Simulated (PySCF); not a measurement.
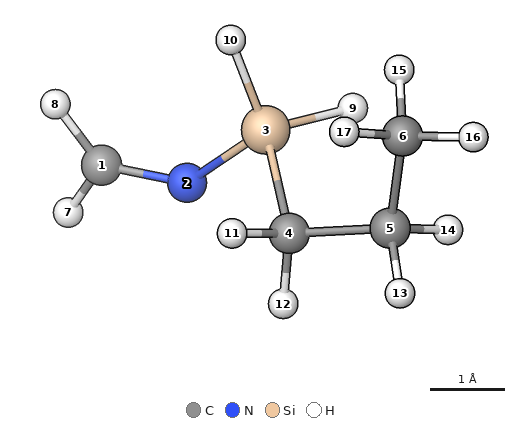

This is the input geometry for a relaxation of C4H11NSi. A ball-and-stick model, seen from a free direction.

The start comes from GFN2-xTB.

Level of theory: PBE0-D3(BJ)/def2-SVP geometry optimisation, gas phase in PySCF.

```xyz
17

C     3.5132   -0.2243    0.3275
N     2.3812   -0.3298    0.8363
Si    0.8922    0.5235    0.6738
C    -0.3187   -0.8040    0.0482
C    -1.7654   -0.5737    0.4731
C    -2.3503    0.7063   -0.1068
H     4.2936   -0.9283    0.6093
H     3.8046    0.5397   -0.4001
H     0.6128    0.9191    2.0546
H     0.8903    1.7011   -0.2092
H    -0.2772   -0.8663   -1.0414
H     0.0056   -1.7749    0.4262
H    -2.3759   -1.4206    0.1445
H    -1.8208   -0.5344    1.5631
H    -1.8154    1.5754    0.2679
H    -3.3993    0.8046    0.1649
H    -2.2774    0.6986   -1.1923
```

**Where does the relaxation end?**

Over 11 geometry steps the energy falls by 0.150 eV. The largest force component goes from 0.96 to 0.0051 eV/Å. H7 moves most after the best rigid fit: 0.41 Å. By element the largest moves are H 0.41 Å, Si 0.22 Å, N 0.17 Å, C 0.17 Å. Among the contacts that change: N2–Si3 1.724 → 1.761 Å, Si3–H10 1.472 → 1.505 Å, Si3–H9 1.463 → 1.495 Å, Si3–C4 1.903 → 1.882 Å. Bond angles that change, for instance: C1–N2–Si3 134.8° → 124.9°, N2–Si3–H10 117.0° → 110.8°, N2–Si3–H9 102.1° → 107.3°.

The structure at the end:

```xyz
17

C     3.4915   -0.1216    0.2171
N     2.4674   -0.4727    0.8638
Si    0.9097    0.3471    0.8058
C    -0.3594   -0.8952    0.1836
C    -1.8233   -0.5453    0.4570
C    -2.2812    0.7540   -0.1897
H     4.4323   -0.7000    0.2928
H     3.5392    0.7626   -0.4576
H     0.5760    0.7664    2.2013
H     0.9848    1.5749   -0.0611
H    -0.1923   -1.0410   -0.8989
H    -0.0963   -1.8548    0.6609
H    -2.4646   -1.3713    0.1044
H    -1.9857   -0.4879    1.5475
H    -1.7199    1.6227    0.1926
H    -3.3479    0.9449    0.0022
H    -2.1373    0.7291   -1.2822
```

The end point in the same view:

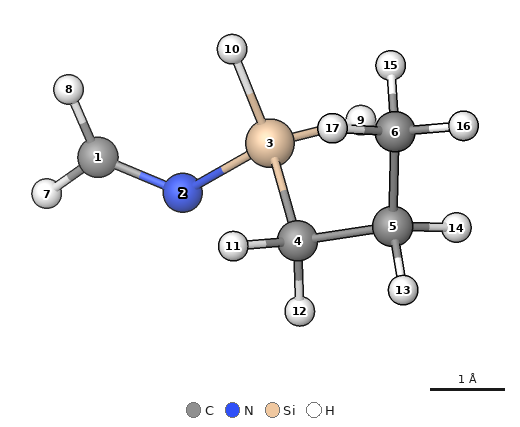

The PBE0-D3(BJ)/def2-SVP geometry optimisation behind this (17 atoms in its input) took 2.3 min of wall time on one thread (processor not recorded).
